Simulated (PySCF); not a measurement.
C5H11BO

```xyz
18

B    -1.9247    1.6864    0.4141
C    -1.2383    0.3912   -0.1532
C    -1.8494   -0.9353    0.3203
C     0.2848    0.3419    0.0009
O     0.7948   -0.6762   -0.8442
C     2.1183   -0.9334   -0.7905
C     3.0497   -0.3491   -0.0526
H    -3.0717    1.6773    0.6343
H    -1.3086    2.6663    0.5748
H    -1.4264    0.4553   -1.2375
H    -1.3734   -1.7721   -0.1857
H    -1.7042   -1.0539    1.3922
H    -2.9160   -0.9617    0.1139
H     0.5500    0.1230    1.0440
H     0.7329    1.3050   -0.2765
H     2.3572   -1.7379   -1.4746
H     2.8467    0.4558    0.6300
H     4.0698   -0.6764   -0.1215
```

Geometry: GFN2-xTB.

These are results of PBE0/pcSseg-1, SCF density, gas phase, non-relativistic (PySCF 2.14.0), not measurements.

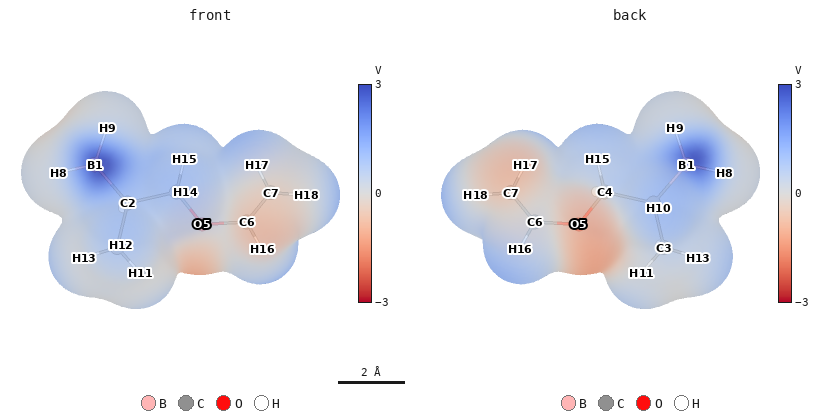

Figure 1. The electrostatic potential painted on the density surface at 0.004 e/bohr³, seen from the front and from behind; red is negative and blue positive.

**Which sites attract a positive test charge, and which a negative one?**

A positive charge is drawn to the negative regions and a negative charge to the positive ones. The most negative region (about −1.3 V, or −30 kcal/mol for a unit charge) lies over O5, the most positive (about +2.8 V, or +65 kcal/mol for a unit charge) over B1. O5 is a likely acceptor of a hydrogen bond.

**How polar is the molecule by this calculation?**

Its dipole moment is 0.46 D.

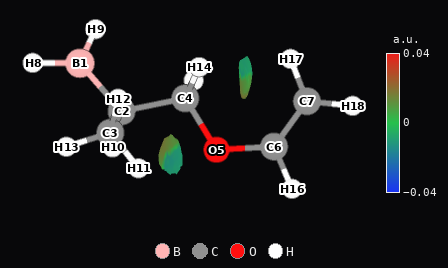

Figure 2. Non-covalent interaction (NCI) plot: the surface where the reduced density gradient is 0.6, for densities under 0.05 a.u., coloured by sign(λ₂)ρ; seen at an oblique angle.

**What holds or crowds the atoms apart from the covalent bonds?**

Between H11 and C3 on one side and O5 and C4 on the other: a weak contact, attractive (blue-green) on one side and crowded (olive to red) on the other; between C4 and H14 on one side and C7 and H17 on the other: a weak contact, attractive (blue-green) on one side and crowded (olive to red) on the other.

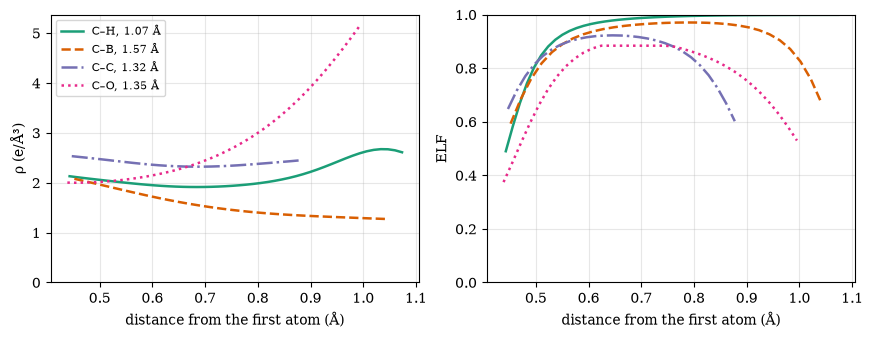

Figure 3. Total electron density and ELF along straight lines between neighbouring atoms. The curves leave out the atomic cores.

**What can be read from the curves?**

C–H (1.07 Å): ρ is about 2 e/Å³ halfway; the ELF climbs to about 1 towards the hydrogen, as it does in any bond to H: an ordinary covalent bond to hydrogen.
C–B (1.57 Å): ρ at the midpoint is about 1.4 e/Å³; the ELF peaks at about 1 between the atoms; localised, covalent bonding.
C–C (1.32 Å): the density is about 2.3 e/Å³ at the midpoint; the ELF peaks at about 0.90 between the atoms: a multiple bond.
C–O (1.35 Å): ρ is about 2.4 e/Å³ halfway, with its minimum of 2 e/Å³ about 0.5 Å from C; the ELF peaks at about 0.90 between the atoms: a polar covalent bond.

Cost: the PBE0/pcSseg-1 NMR shielding run behind this (18 atoms in its input) took 35 s of wall time on one thread of Arm Neoverse V1, with a peak memory of 0.86 GiB. The host was shared with other jobs.
